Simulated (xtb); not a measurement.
CH₆O₃Sn: geometry relaxation (part 1 of 5)

System: CH₆O₃Sn, SMILES C[O][SnH]([OH])[OH].
Method: GFN2-xTB (xtb 6.7.1 later snapshot).

The geometry comes from this level: PBE0-D4/def2-TZVP.

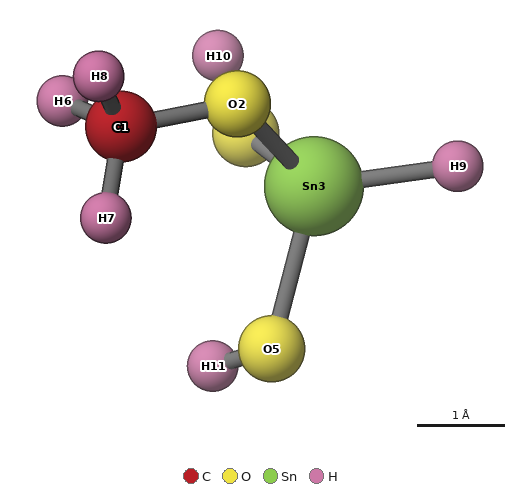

*The starting structure (ball-and-stick view, seen at a tilt; atoms are numbered from 1 in the order of the input). Sticks mark near contacts.*

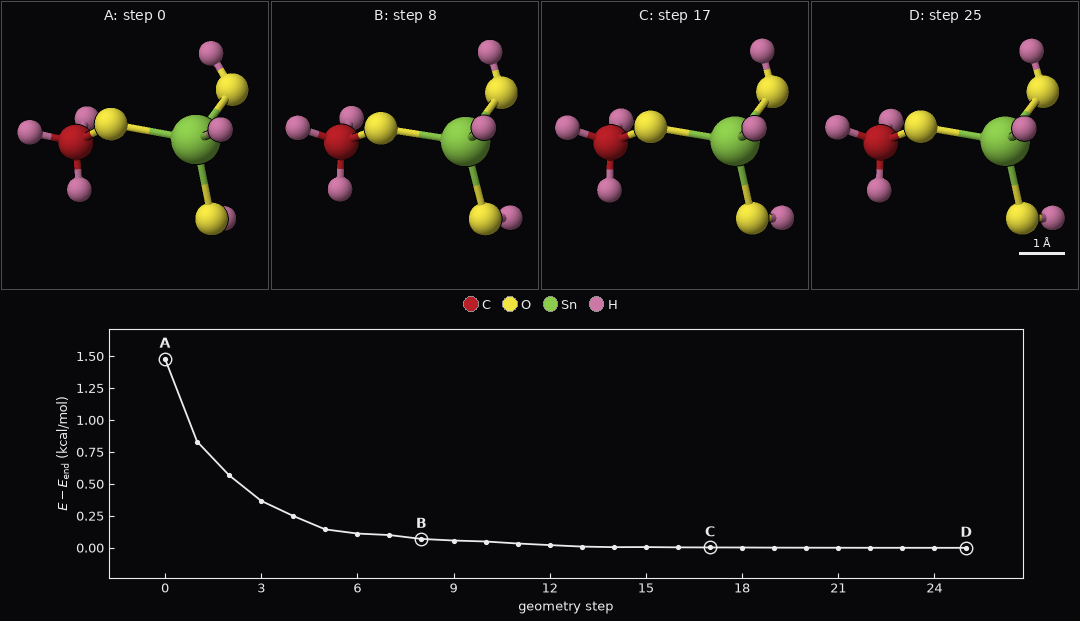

*Frames of the relaxation (ball-and-stick view, seen at a tilt) above the curves, on which the letters mark them (steps are counted from 0).*

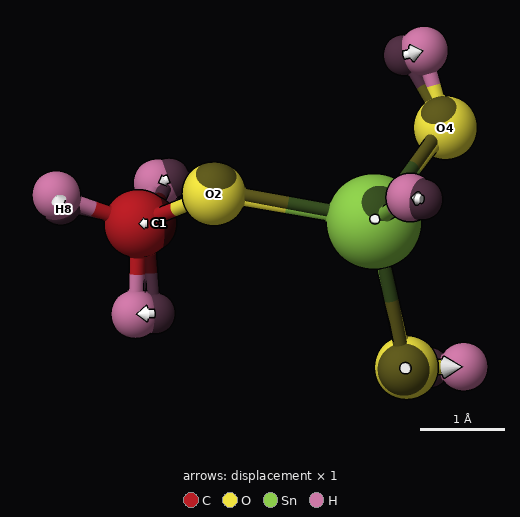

*Start (faint) and end (solid) with the displacements as white arrows, at true length (ball-and-stick view, seen at a tilt). The two geometries are laid on each other by the best rigid fit.*

The energy falls by 1.48 kcal/mol in 25 geometry steps. The atom that moves furthest after the best rigid fit is H11 (0.44 Å). By element the largest moves are H 0.44 Å, O 0.12 Å, C 0.12 Å, Sn 0.10 Å. Among the contacts that change: Sn3–H9 1.690 → 1.656 Å, Sn3–O5 1.948 → 1.919 Å, Sn3–O4 1.958 → 1.944 Å, O2–Sn3 1.952 → 1.942 Å. Among the angles that change: O2–Sn3–H9 108.0° → 102.7°, C1–O2–Sn3 120.6° → 125.8°, O5–Sn3–H9 112.2° → 116.6°. (Atoms are counted from 1 in the order of the input.)

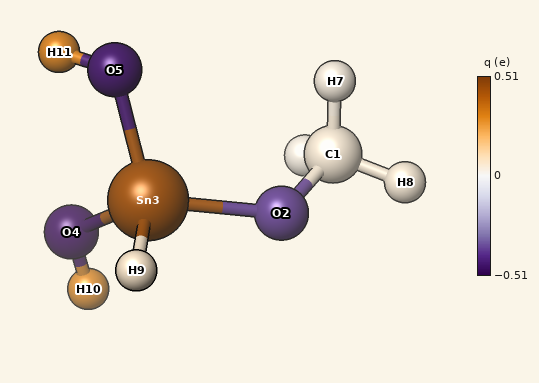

*Mulliken charges, as the colour of each atom (ball-and-stick view, seen at a tilt; atoms are numbered from 1 in the order of the input).*

By element: C +0.05, O −0.49 to −0.38, Sn +0.45 and H +0.03 to +0.33 e.

The input and output of the run follow.

## Input file (mol.xyz)
```
11

C      0.02000000     1.57940000    -0.76990000
O      0.86380000     0.45280000    -0.84660000
Sn     0.60900000    -1.06480000     0.35440000
O     -1.06430000    -1.94920000    -0.14840000
O      0.23140000    -0.43130000     2.15760000
H     -1.01550000     1.34320000    -1.04810000
H      0.01180000     2.02540000     0.23190000
H      0.39360000     2.32950000    -1.47220000
H      2.00120000    -2.02060000     0.29080000
H     -1.27610000    -1.85820000    -1.08070000
H     -0.70950000    -0.46320000     2.35170000
```

Launched with:
```bash
xtb mol.xyz --chrg 0 -u 0 -o vtight | tee mol.out
```

## The program's output
```
* xtb version 6.7.1
   ID    Z sym.   atoms
    1    6 C      1
    2    8 O      2, 4, 5
    3   50 Sn     3
    4    1 H      6-11

           -------------------------------------------------
          |                Calculation Setup                |
           -------------------------------------------------

          program call               : xtb mol.xyz --chrg 0 -u 0 -o vtight
          coordinate file            : mol.xyz
          omp threads                :                     1

           -------------------------------------------------
          |                 G F N 2 - x T B                 |
           -------------------------------------------------

      * Hamiltonian:
        H0-scaling (s, p, d)           1.850000    2.230000    2.230000
        zeta-weighting                 0.500000
      * Dispersion:
        s8                             2.700000
        a1                             0.520000
        a2                             5.000000
        s9                             5.000000
      * Repulsion:
        kExp                           1.500000    1.000000
        rExp                           1.000000
      * Coulomb:
        alpha                          2.000000
        third order                    shell-resolved
        anisotropic                    true
        a3                             3.000000
        a5                             4.000000
        cn-shift                       1.200000
        cn-exp                         4.000000
        max-rad                        5.000000

          ...................................................
          :                      SETUP                      :
          :.................................................:
          :  # basis functions                  32          :
          :  # atomic orbitals                  31          :
          :  # shells                           17          :
          :  # electrons                        32          :
          :  max. iterations                   250          :
          :  Hamiltonian                  GFN2-xTB          :
          :  restarted?                      false          :
          :  GBSA solvation                  false          :
          :  PC potential                    false          :
          :  electronic temp.          300.0000000     K    :
          :  accuracy                    1.0000000          :
          :  -> integral cutoff          0.2500000E+02      :
          :  -> integral neglect         0.1000000E-07      :
          :  -> SCF convergence          0.1000000E-05 Eh   :
          :  -> wf. convergence          0.1000000E-03 e    :
          :  Broyden damping             0.4000000          :
          :  net charge                          0          :
          :  unpaired electrons                  0          :
          ...................................................

 iter      E             dE          RMSdq      gap      omega  full diag
   1    -17.3476048 -0.173476E+02  0.962E+00    2.99       0.0  T
   2    -17.0733795  0.274225E+00  0.134E+01    7.46       1.0  T
   3    -19.2023411 -0.212896E+01  0.744E+00    5.37       1.0  T
   4    -19.4166494 -0.214308E+00  0.462E+00    4.82       1.0  T
   5    -19.5670082 -0.150359E+00  0.133E+00    4.09       1.0  T
   6    -19.5711032 -0.409494E-02  0.503E-01    4.17       1.0  T
   7    -19.5710213  0.818741E-04  0.289E-01    4.21       1.0  T
   8    -19.5711958 -0.174499E-03  0.818E-02    4.26       1.0  T
   9    -19.5711591  0.367228E-04  0.726E-02    4.25       1.0  T
  10    -19.5711983 -0.392664E-04  0.257E-02    4.24       1.2  T
  11    -19.5712025 -0.415603E-05  0.358E-03    4.24       8.4  T
  12    -19.5712025 -0.313071E-07  0.308E-03    4.24       9.8  T
  13    -19.5712026 -0.520366E-07  0.131E-03    4.24      22.9  T
  14    -19.5712026 -0.127985E-07  0.200E-04    4.24     150.9  T
  15    -19.5712026 -0.736122E-10  0.417E-05    4.24     723.7  T

   *** convergence criteria satisfied after 15 iterations ***

         #    Occupation            Energy/Eh            Energy/eV
      -------------------------------------------------------------
         1        2.0000           -0.8453908             -23.0043
       ...           ...                  ...                  ...
        10        2.0000           -0.5222811             -14.2120
        11        2.0000           -0.4843112             -13.1788
        12        2.0000           -0.4771234             -12.9832
        13        2.0000           -0.4665046             -12.6942
        14        2.0000           -0.4603501             -12.5268
        15        2.0000           -0.4323165             -11.7639
        16        2.0000           -0.4242850             -11.5454 (HOMO)
        17                         -0.2684612              -7.3052 (LUMO)
        18                         -0.1196991              -3.2572
        19                         -0.1121002              -3.0504
        20                         -0.0759328              -2.0662
        21                         -0.0457960              -1.2462
       ...                                ...                  ...
        31                          0.5904462              16.0669
      -------------------------------------------------------------
                  HL-Gap            0.1558238 Eh            4.2402 eV
             Fermi-level           -0.3463731 Eh           -9.4253 eV

 SCC (total)                   0 d,  0 h,  0 min,  0.009 sec
 SCC setup                      ...        0 min,  0.000 sec (  1.053%)
 Dispersion                     ...        0 min,  0.000 sec (  0.648%)
 classical contributions        ...        0 min,  0.000 sec (  0.128%)
 integral evaluation            ...        0 min,  0.001 sec ( 11.454%)
 iterations                     ...        0 min,  0.005 sec ( 60.790%)
 molecular gradient             ...        0 min,  0.002 sec ( 24.757%)
 printout                       ...        0 min,  0.000 sec (  0.999%)

         :::::::::::::::::::::::::::::::::::::::::::::::::::::
         ::                     SUMMARY                     ::
         :::::::::::::::::::::::::::::::::::::::::::::::::::::
         :: total energy             -19.473568570819 Eh    ::
         :: gradient norm              0.017996659737 Eh/a0 ::
         :: HOMO-LUMO gap              4.240180383175 eV    ::
         ::.................................................::
         :: SCC energy               -19.571190148789 Eh    ::
         :: -> isotropic ES            0.066760127529 Eh    ::
         :: -> anisotropic ES         -0.002569048099 Eh    ::
         :: -> anisotropic XC         -0.001332120388 Eh    ::
         :: -> dispersion             -0.005836486956 Eh    ::
         :: repulsion energy           0.097621577969 Eh    ::
         :: add. restraining           0.000000000000 Eh    ::
         :: total charge              -0.000000000000 e     ::
         :::::::::::::::::::::::::::::::::::::::::::::::::::::

      -----------------------------------------------------------
     |                   =====================                   |
     |                        A N C O P T                        |
     |                   =====================                   |
     |               Approximate Normal Coordinate               |
     |                Rational Function Optimizer                |
      -----------------------------------------------------------

          ...................................................
          :                      SETUP                      :
          :.................................................:
          :   optimization level         verytight          :
          :   max. optcycles                   220          :
          :   ANC micro-cycles                  20          :
          :   degrees of freedom                27          :
          :.................................................:
          :   RF solver                   davidson          :
          :   write xtbopt.log                true          :
          :   linear?                        false          :
          :   energy convergence         0.1000000E-06 Eh   :
          :   grad. convergence          0.2000000E-03 Eh/α :
          :   maximum RF displ.          1.0000000          :
          :   Hlow (freq-cutoff)         0.1000000E-01      :
          :   Hmax (freq-cutoff)         5.0000000          :
          :   S6 in model hess.         20.0000000          :
          ...................................................

generating ANC from exact Hessian ...
Using Lindh-Hessian (1995)
 Shifting diagonal of input Hessian by    8.7835539649109284E-003
 Lowest  eigenvalues of input Hessian
    0.000000    0.000000    0.000000    0.000000    0.000000    0.000000
    0.010000    0.010872    0.011465    0.012137    0.013182    0.014151
    0.017673    0.019265    0.022057    0.028598    0.060738    0.076858
 Highest eigenvalues
    0.586714    1.092352    1.100934    1.276534    1.283132    1.413040

........................................................................
.............................. CYCLE    1 ..............................
........................................................................

 iter      E             dE          RMSdq      gap      omega  full diag
   1    -19.5712026 -0.195712E+02  0.313E-05    4.24       0.0  T
   2    -19.5712026 -0.181188E-12  0.136E-05    4.24    2218.2  T
   3    -19.5712026  0.728306E-12  0.181E-05    4.24    1667.3  T
     SCC iter.                  ...        0 min,  0.001 sec
     gradient                   ...        0 min,  0.002 sec
 * total energy  :   -19.4735686 Eh     change       -0.1680434E-10 Eh
   gradient norm :     0.0179966 Eh/α   predicted     0.0000000E+00 (-100.00%)
   displ. norm   :     0.2063701 α      lambda       -0.1787271E-02
   maximum displ.:     0.1050424 α      in ANC's #7, #2, #10, ...

........................................................................
.............................. CYCLE    2 ..............................
........................................................................

 iter      E             dE          RMSdq      gap      omega  full diag
   1    -19.5736378 -0.195736E+02  0.488E-01    4.36       0.0  T
   2    -19.5737479 -0.110134E-03  0.283E-01    4.28       1.0  T
   3    -19.5737015  0.463792E-04  0.129E-01    4.30       1.0  T
   4    -19.5737018 -0.329934E-06  0.521E-02    4.27       1.0  T
   5    -19.5737543 -0.524039E-04  0.278E-02    4.29       1.1  T
   6    -19.5737598 -0.557842E-05  0.117E-02    4.28       2.6  T
   7    -19.5737602 -0.343924E-06  0.185E-03    4.28      16.3  T
   8    -19.5737602 -0.215539E-07  0.873E-04    4.28      34.5  T
   9    -19.5737602 -0.600163E-09  0.124E-04    4.28     243.5  T
     SCC iter.                  ...        0 min,  0.003 sec
     gradient                   ...        0 min,  0.002 sec
 * total energy  :   -19.4746015 Eh     change       -0.1032942E-02 Eh
   gradient norm :     0.0100776 Eh/α   predicted    -0.9316974E-03 (  -9.80%)
   displ. norm   :     0.2003919 α      lambda       -0.5950921E-03
   maximum displ.:     0.1653028 α      in ANC's #2, #4, #7, ...

........................................................................
.............................. CYCLE    3 ..............................
........................................................................
```

The xtb run behind this (11 atoms in its input) took 0.19 s (wall time) on one thread of Arm Neoverse N1. The host was shared, so the time is rough.
